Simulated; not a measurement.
```yaml
crystal:
  periodic: [false, false, false]
  atoms:
    - {symbol: N, position_ang: [-0.345800, 0.417100, -0.234900]}
    - {symbol: C, position_ang: [0.346700, -0.696000, 0.369500]}
    - {symbol: S, position_ang: [1.795800, -0.502600, 0.943800]}
    - {symbol: H, position_ang: [-1.335000, 0.140100, -0.599000]}
    - {symbol: H, position_ang: [0.162800, 0.843800, -1.088500]}
    - {symbol: H, position_ang: [-0.440700, 1.200900, 0.387400]}
    - {symbol: H, position_ang: [-0.213900, -1.608500, 0.295300]}
basis:
  gaussian: {orbitals: def2-TZVPP}
total_charge: 1
hamiltonian: {xc: pbe0, dispersion: d4}
output: {forces: true, orbitals: {seedname: orbitals}}
```

Geometry: atoms displaced at random (about 0.05 Å) from a stationary point of GFN2-xTB.

Describe the molecule in this file.

The species is CH4NS(+). As SMILES it reads `[NH3+]C=S`. It has no ring. Coordination: 1 N tetrahedral; 1 C trigonal planar.

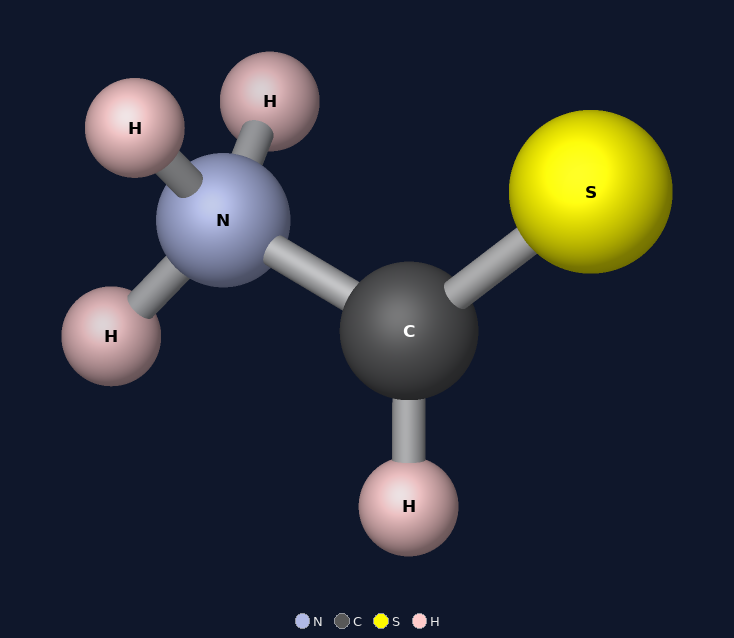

Source: calculation with the program.

Timing: the PBE0-D4/def2-TZVPP run behind this (7 atoms in its input) took 1.4 s (wall time) on 4 threads (processor not recorded). The program was a development build.
